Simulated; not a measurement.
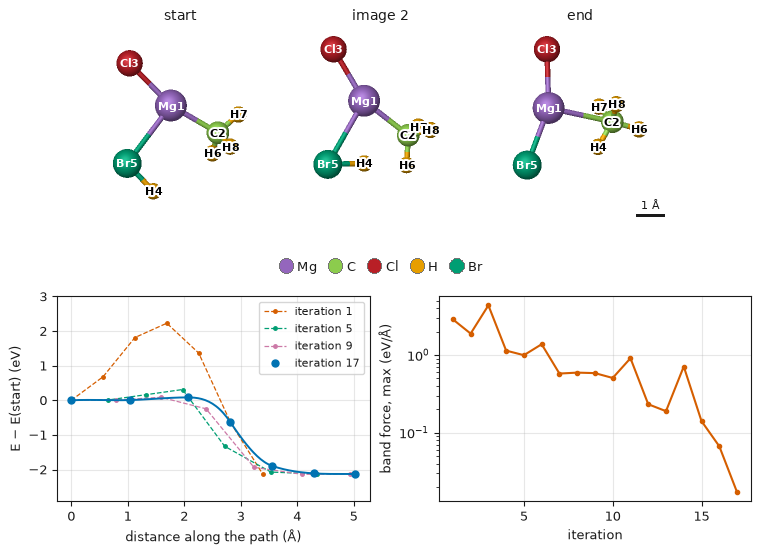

A nudged-elastic-band calculation for CH4BrClMg. Images are numbered from 0 (start) to 6 (end). The plot follows the band through its iterations. A ball-and-stick model, seen at a tilt.

All numbers below come from an electronic-structure code, RKS PBE0-D4/def2-SVP. Set-up: 5 movable images; climbing image.

Question: How did the profile develop, and is the result final?

Answer: The run is converged, with reservations. The band converged in 17 iterations. The largest component of the band force went from 2.9 to 0.017 eV/Å. The climbing image converged on the top of the path. The largest force component is 0.23 eV/Å at the start and 0.26 eV/Å at the end; unless such forces sit on atoms held in place, that end is no minimum, and the barrier measured from it can be far off. The first iteration put the highest image at 2.23 eV. Forward barrier 0.08 eV, backward barrier 2.21 eV, with image 2 at the top; the reaction energy is −2.13 eV.

The run took 2.8 min on 4 threads of Arm Neoverse V2, with other jobs on the host.
